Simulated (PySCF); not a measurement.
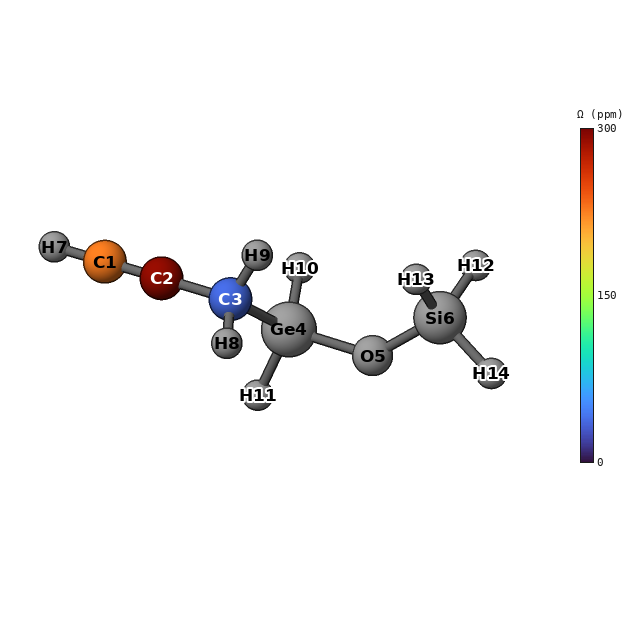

The C atoms are coloured by the span of their shielding tensor. The geometry was computed by an optimisation with PBE0-D3(BJ)/def2-SVP. No frequency run is at hand to confirm it as a minimum. Level of theory: GIAO PBE0/pcSseg-1 NMR shielding, non-relativistic, IEF-PCM chloroform (PySCF 2.14.0). Principal shieldings σ11 ≤ σ22 ≤ σ33, span Ω = σ33 − σ11, skew κ = 3(σiso − σ22)/Ω.

Which C atom has the most anisotropic shielding?

C2, with a span of 290 ppm.

Give the shielding tensors of the C atoms.

```json
{"atom": "C1", "σ11": "32.8", "σ22": "37.6", "σ33": "258.4", "σiso": "109.6", "Ω": "225.6", "κ": "0.96"}
{"atom": "C2", "σ11": "5.2", "σ22": "7.8", "σ33": "295.5", "σiso": "102.9", "Ω": "290.3", "κ": "0.98"}
{"atom": "C3", "σ11": "162.8", "σ22": "175.2", "σ33": "201.2", "σiso": "179.7", "Ω": "38.4", "κ": "0.35"}
```

Shieldings and span in ppm.

Run time: the PBE0/pcSseg-1 NMR shielding run behind this (14 atoms in its input) took 53 s on one thread (processor not recorded).
